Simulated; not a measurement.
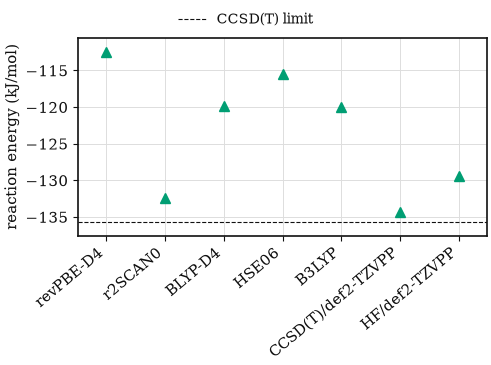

Electronic reaction energy of AlSiH₄F (F[SiH2][AlH2]) + CH₃FS (FCS) → CH₄AlFS (FC[S][AlH2]) + SiH₃F (F[SiH3]) (SMILES in brackets) at several levels (functionals in def2-TZVPP unless a basis is named), isolated molecules at PBE0-D4 triple-zeta geometries, minima by their frequencies, no zero-point or thermal terms. The line is frozen-core CCSD(T) at the basis limit (MP2 extrapolated from triple and quadruple zeta, plus CCSD(T) less MP2 in a smaller set). No dispersion term is added to r2SCAN0, HSE06 and B3LYP. The distance of CCSD(T)/def2-TZVPP to the limit includes basis error.

### Which level comes closest to the line (CCSD(T) limit), and which misses most?

Closest CCSD(T)/def2-TZVPP (−134.3 kJ/mol), against −135.7 kJ/mol; farthest revPBE-D4 (−112.4 kJ/mol).

### Give the values.

```csv
level,kJ/mol,less CCSD(T) limit
revPBE-D4,−112.4,23.3
r2SCAN0,−132.4,3.3
BLYP-D4,−119.8,15.9
HSE06,−115.5,20.1
B3LYP,−120.0,15.6
CCSD(T)/def2-TZVPP,−134.3,1.4
HF/def2-TZVPP,−129.4,6.3
CCSD(T) limit,−135.7,0.0
```

Known limits of this run: one conformer of each flexible molecule.
